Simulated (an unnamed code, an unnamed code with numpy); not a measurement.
## ZnS: Seebeck coefficient, 600 K against p-type doping, fitted and tested on a withheld row

System: ZnS, 1 S and 1 Zn in the cell, space group F-43m. Cell as run: a = 3.812, b = 3.812, c = 3.812 Å, angles 60.0, 60.0, 60.0°, 2 atoms. From the study “Carriers in ZnS”.

Method: DFT r2SCAN, scalar-relativistic, plane waves, PAW; PAW set soft_1 (unnamed code). Settings shared by all rows: cutoff 500 eV. Semilocal functionals usually give gaps that are too small, and light masses that are too light along with them. Without spin–orbit coupling the valence top is threefold; the coupling would split off one band and change the heavy-hole masses.

Boltzmann transport in rigid bands with a constant relaxation time, without phonon drag. Mean of the diagonal.

Computed values, one withheld:

| p-type doping (cm⁻³) | Seebeck coefficient, 600 K (μV/K) |
| --- | --- |
| 1.000e17 | 886.8 |
| 1.000e18 | 688.4 |
| 3.000e18 | 593.8 |
| 1.000e19 | 490.2 |
| 3.000e19 | 396.0 |
| 1.000e20 | ? |
| 3.000e20 | 204.1 |
| 1.000e21 | 117.9 |

Q: Fit the rows given and predict the Seebeck coefficient, 600 K at p-type doping = 1.000e20 cm⁻³.

**Law.** For a non-degenerate semiconductor the Seebeck coefficient moves by (k/e) ln 10 = 198 μV/K for each decade of carriers, a straight line in log10 n. Only rows with |S| over 200 μV/K (a picked bound, near the onset of degeneracy) and past any maximum of |S| are used. In symbols, S = c0 + c1 log10 n, with Seebeck coefficient, 600 K in μV/K.

**Fit.** Least squares on 6 rows: the means are 18.7385 for log10 n and 543.217 for the value; the sums about the means are Sxx = 7.27229 and Sxy = -1429.9. So c1 = Sxy/Sxx = -196.623 and c0 = 543.217 − c1 × 18.7385 = 4227.64.

| p-type doping (cm⁻³) | log10 n | computed | fit | computed − fit |
| --- | --- | --- | --- | --- |
| 1.000e17 | 17 | 886.8 | 885.05 | 1.75 |
| 1.000e18 | 18 | 688.4 | 688.43 | -0.03 |
| 3.000e18 | 18.477 | 593.8 | 594.64 | -0.84 |
| 1.000e19 | 19 | 490.2 | 491.80 | -1.60 |
| 3.000e19 | 19.477 | 396.0 | 398.01 | -2.01 |
| 3.000e20 | 20.477 | 204.1 | 201.39 | 2.71 |

The slope is -197 μV/K a decade, 99 % of the non-degenerate 198.

**Prediction.** At p-type doping = 1.000e20 cm⁻³, log10 n = 20, so the law predicts 295.18 μV/K. The computed value is 293.9 μV/K, 1.28 below the prediction (0.4 % of it). The row lies between fitted rows, so this is an interpolation. The miss is smaller than the rms residual of the fit, 1.72.

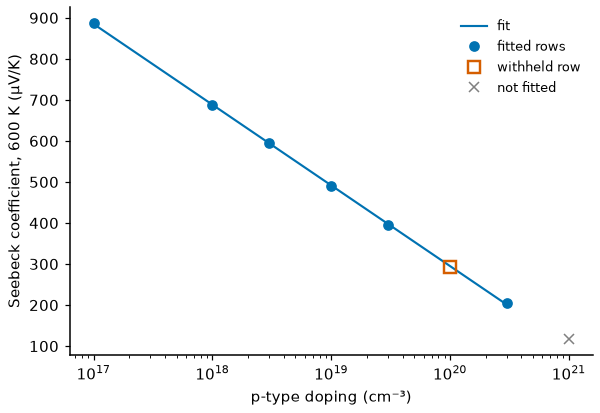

The rows, the fitted law and the withheld row.

Wall times in the study that this comes from, which may hold more runs than are used here (unnamed code, r2SCAN, ZnS, 2 atoms, k-mesh 6×6×6, cutoff 500 eV), all on 4 threads of Arm Neoverse V2, shared host:

| run | dense mesh | runs | wall time |
| --- | --- | --- | --- |
| SCF | – | 1 | 1.3 s |
| cell relaxation | – | 2 | 1.6 to 2.9 s each |
| SCF, dense-mesh levels and bands, from a saved state | 18×18×18 | 1 | 4.1 s |
| SCF and states at listed k-points, from a saved state | – | 1 | 2.3 s |

Each time is that of one step. Some steps read the files of earlier runs, which need not all be listed here.

[Hosts, paths, dates, database ids (printed as entryN), source tags and the programs' standing remarks are cut or masked in the printed files.]
